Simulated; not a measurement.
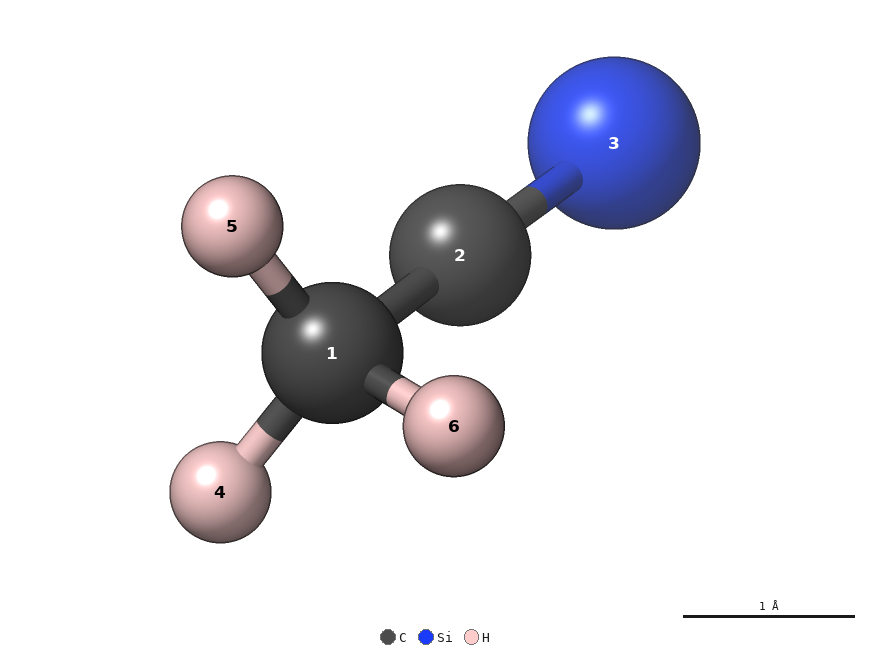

Orthographic view with a scale bar. State: neutral, doublet. The computed structure is the end point of a PBE0-D4/def2-TZVP optimisation. No frequency run is at hand to confirm it as a minimum.

Reconstruct the coordinates (Å) as seen: x to the right, y up, z towards the viewer, origin at the mean of the atomic positions.

```xyz
6
C2H3Si
C   -0.31  -0.22   0.42
C    0.44   0.36  -0.68
Si   1.34   1.02  -1.94
H   -0.97  -1.04   0.10
H   -0.90   0.53   0.97
H    0.40  -0.65   1.14
```

Cost: the PBE0-D4/def2-TZVP run behind this (6 atoms in its input) took 46 s of wall time on 2 threads of Intel Xeon Platinum 8259CL. The host was shared with other jobs. The program was a development build.
